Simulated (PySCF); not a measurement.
C$_{7}$H$_{15}$B (SMILES BC/C(C)=C(\C)CC)

```
atom    x (Å)    y (Å)    z (Å)
   B   1.2942   0.7305   0.9712
   C   2.2070   0.3689  -0.2969
   C   0.7889   0.3243  -0.7237
   C   0.2693   1.4946  -1.5184
   C  -0.0564  -0.6218  -0.1756
   C   0.4049  -1.9465   0.3640
   C  -1.5579  -0.4985  -0.2749
   C  -2.1841   0.0648   0.9993
   H   0.8905   1.8577   1.1501
   H   1.2564  -0.0543   1.8862
   H   2.7475  -0.5798  -0.2358
   H   2.7854   1.1580  -0.7840
   H   0.9904   2.3217  -1.4958
   H   0.1368   1.1952  -2.5713
   H  -0.6899   1.8795  -1.1486
   H   1.4800  -1.9922   0.5673
   H   0.1604  -2.7264  -0.3787
   H  -0.1303  -2.2052   1.2899
   H  -1.9715  -1.5023  -0.4694
   H  -1.8484   0.1209  -1.1352
   H  -3.2823   0.0758   0.9288
   H  -1.9068  -0.5352   1.8793
   H  -1.8379   1.0922   1.1851
```

Geometry: PBE0-D3(BJ)/def2-SVP.

Level of theory: wB97X-D/def2-SVPD, SCF density, gas phase in PySCF 2.14.0.

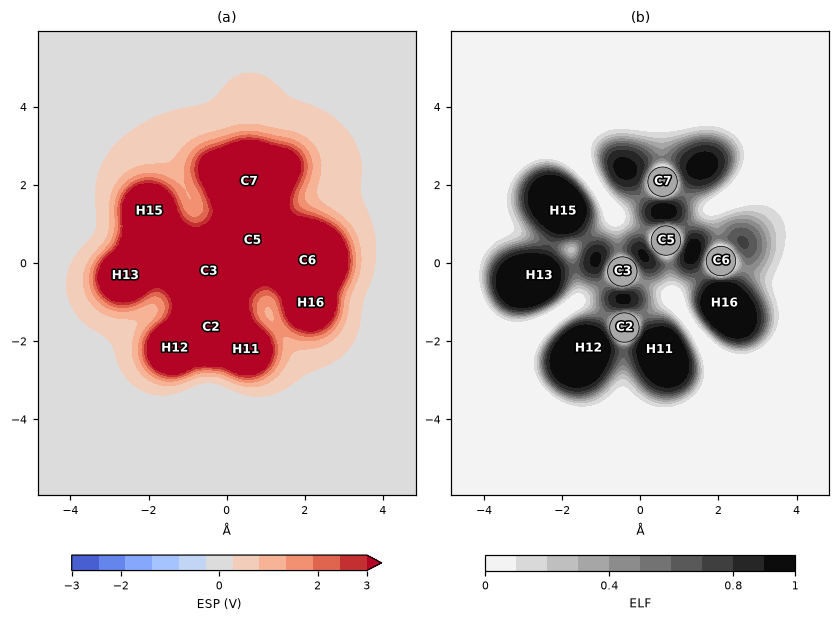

Figure 1. (a) molecular electrostatic potential; (b) ELF on the plane of atoms C6, C5 and C7. Grey discs cover the atomic cores in the ELF map.

Interpret the plot.

Atoms in the plane: C and H. C–C (1.38 Å): the ELF peaks at about 0.95 between the atoms (a covalent bond). C–H (1.09 Å): the ELF climbs to about 1 towards the hydrogen, as it does in any bond to H (an ordinary covalent bond to hydrogen). C–C (1.48 Å): the ELF peaks at about 0.95 between the atoms; a shared electron pair. C–C (1.50 Å): the ELF peaks at about 0.95 between the atoms (localised, covalent bonding). The potential has no marked negative region in this plane.

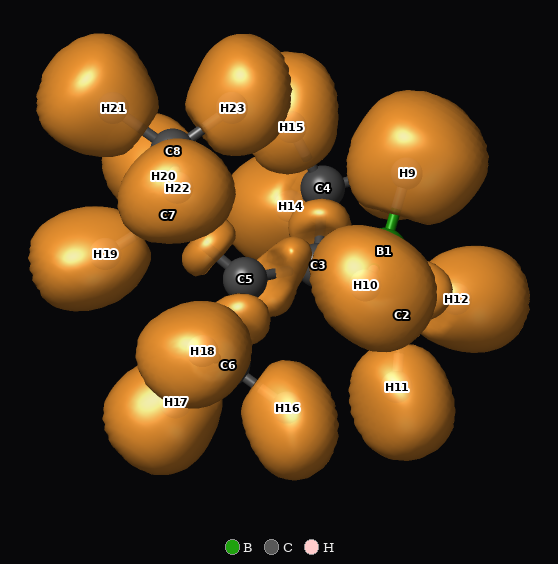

Figure 2. Isosurface of the electron localisation function at 0.8 (orange), seen at a tilt. Only the valence region is drawn (cores and ρ < 0.01 e/Å³ removed).

Where are the electrons localised?

The surface consists of one region between bonded B–C atoms (shared pairs), six regions between bonded C–C atoms (shared pairs) and 15 regions around hydrogen nuclei. Along the contacts the grid gives the following. C–B (1.60 Å): the ELF peaks at about 0.95 between the atoms: a shared electron pair.

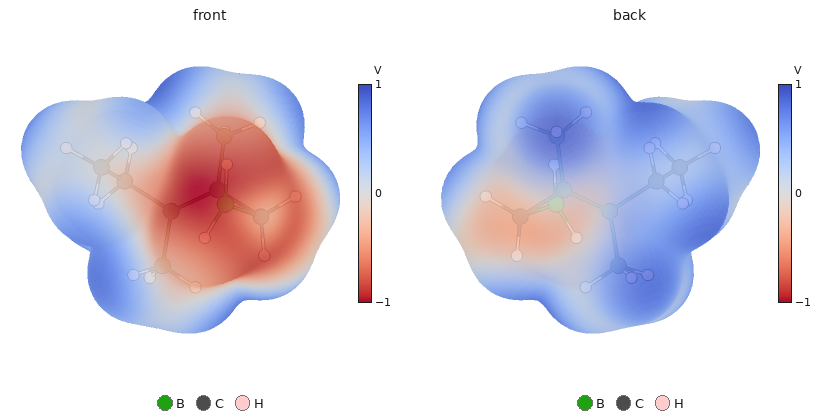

Figure 3. The molecular electrostatic potential painted on the density surface at 0.002 e/bohr³, seen from the front and from behind; red is negative and blue positive.

Which sites attract a positive test charge, and which a negative one?

A positive charge is drawn to the negative regions and a negative charge to the positive ones. The most negative region (about −1.0 V) lies over H9, the most positive (about +0.8 V) over the H atoms.

The TDDFT wB97X-D/def2-SVPD run behind this (23 atoms in its input) took 4 min (wall time) on one thread of Intel Xeon at 2.7 GHz, with a peak memory of 1.3 GiB. The host was shared with other jobs.
